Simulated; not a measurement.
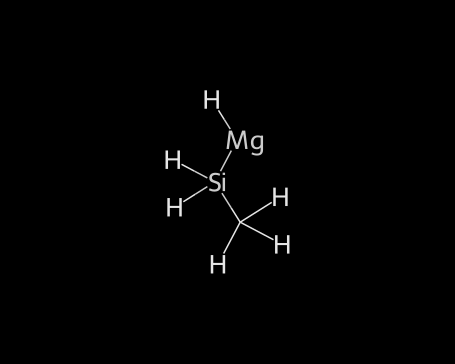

Source: calculation with the program.

Skeletal drawing of a molecule.

> Write the SMILES.

C[SiH2][MgH]

> What is the molecular formula?

CH6MgSi.

> An optimisation with PBE0-D4/def2-TZVP gave a structure of which point group?

Cs.

The PBE0-D4/def2-TZVP relaxation behind this (9 atoms in its input) took 31 s of wall time on 2 threads of Arm Neoverse V1. The host was shared, so the time is rough. The program was a development build.
